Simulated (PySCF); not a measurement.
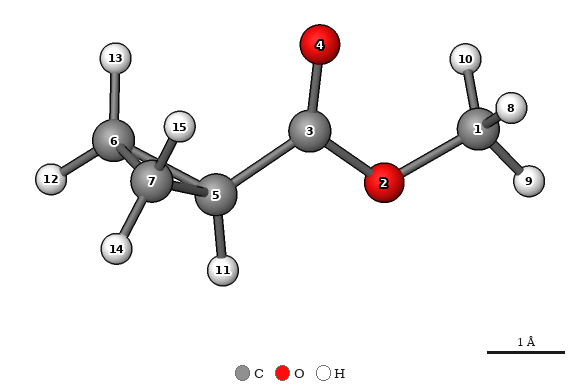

Starting structure of C₅H₈O₂. Style: ball-and-stick. Shown at a tilt.

The start comes from GFN2-xTB.

Method: PBE0-D3(BJ)/def2-SVP geometry optimisation, gas phase (PySCF).

```xyz
15

C     2.7704    0.0492    0.0618
O     1.4964   -0.5149    0.3383
C     0.4356    0.1881   -0.0944
O     0.5282    1.2349   -0.6833
C    -0.8302   -0.4985    0.2527
C    -1.9837   -0.3668   -0.7119
C    -2.0253    0.3633    0.5808
H     2.8610    1.0311    0.5312
H     3.5034   -0.6397    0.4732
H     2.9093    0.1612   -1.0156
H    -0.6927   -1.4300    0.7834
H    -2.6180   -1.2283   -0.8507
H    -1.8004    0.2076   -1.6070
H    -2.6889    0.0199    1.3591
H    -1.8697    1.4309    0.5604
```

> Predict the outcome.

The atom that moves furthest after the best rigid fit is H10 (0.066 Å). Largest moves by element: H 0.066 Å, O 0.024 Å, C 0.024 Å. Some distances before and after: C5–H11 1.081 → 1.091 Å, C1–H10 1.092 → 1.100 Å, O2–C3 1.344 → 1.338 Å, C1–O2 1.421 → 1.416 Å. After 8 geometry steps the energy has fallen by 0.62 kcal/mol. The largest force component goes from 0.51 to 0.011 eV/Å.

Step by step:

```
step  E − E(0), kcal/mol  largest force component, eV/Å
   0                0.00                         0.5103
   1               -0.26                         0.1709
   2               -0.33                         0.1488
   3               -0.37                         0.2778
   4               -0.48                         0.0857
   5               -0.56                         0.0515
   6               -0.60                         0.0574
   7               -0.61                         0.0318
   8               -0.62                         0.0111
```

Final geometry:

```xyz
15

C     2.7598    0.0547    0.0543
O     1.4984   -0.5198    0.3447
C     0.4343    0.1741   -0.0751
O     0.5197    1.2237   -0.6636
C    -0.8356   -0.5078    0.2710
C    -1.9730   -0.3716   -0.7134
C    -2.0249    0.3721    0.5698
H     2.8751    1.0243    0.5616
H     3.5134   -0.6539    0.4170
H     2.8781    0.2180   -1.0271
H    -0.7264   -1.4453    0.8192
H    -2.6176   -1.2432   -0.8499
H    -1.7557    0.2003   -1.6190
H    -2.7071    0.0331    1.3530
H    -1.8430    1.4492    0.5353
```

After the run, drawn alike:

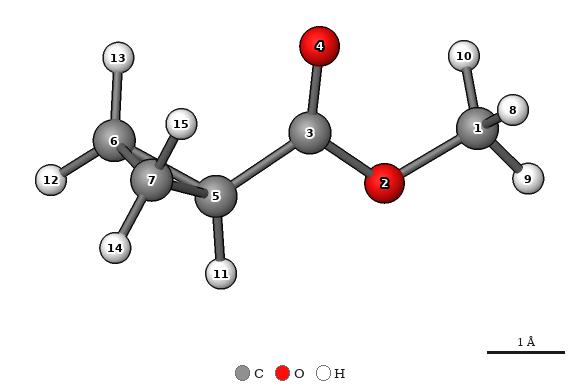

Cost: the PBE0-D3(BJ)/def2-SVP geometry optimisation behind this (15 atoms in its input) took 58 s on one thread (processor not recorded).
